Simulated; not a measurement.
```sh
dft run in.yaml --threads 4 --pin off --events-out ev --progress --plain --max-ram 9574MiB
```

```yaml
crystal:
  periodic: [false, false, false]
  atoms:
    - {symbol: O, position_ang: [-0.087013, -0.260577, -1.514125]}
    - {symbol: H, position_ang: [-0.554431, 0.020063, -2.303432]}
    - {symbol: H, position_ang: [0.466525, 0.484337, -1.267515]}
    - {symbol: O, position_ang: [0.801041, 0.821033, 1.317809]}
    - {symbol: C, position_ang: [0.138711, 0.003237, 1.792784]}
    - {symbol: S, position_ang: [-0.748515, -1.090944, 2.448972]}
basis:
  gaussian: {orbitals: "def2-TZVPPD.json"}
hamiltonian: {xc: {name: wB97M-V}}
```

Geometry: a pair of rigid molecules at a changed separation.

What structure does this define?

Formula CH₂O₂S. Its SMILES string is `O.O=C=S`. Judged by distances it falls into 2 fragments: H2O, COS. It has no ring. Coordination: 1 O bent; 1 C linear.

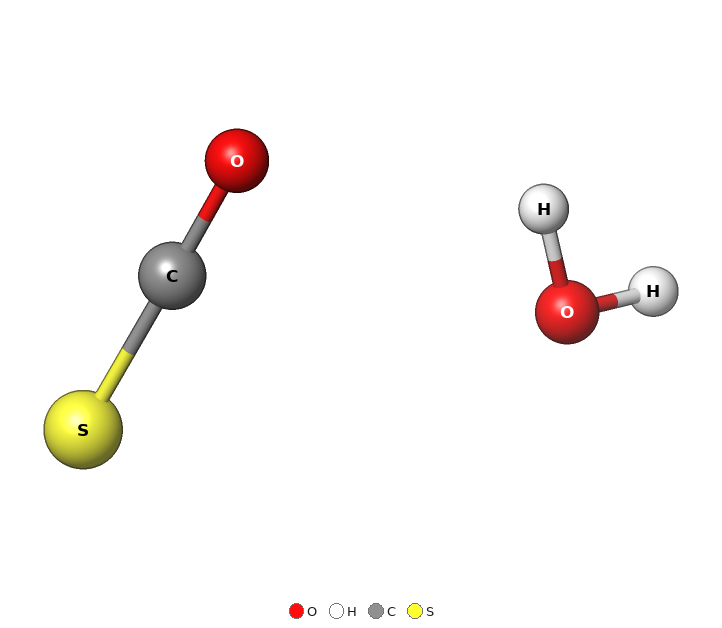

Timing: the wB97M-V/def2-TZVPPD run behind this (6 atoms in its input) took 3.5 s of wall time on 4 threads of Arm Neoverse V2. The host was shared, and the program was a development build.
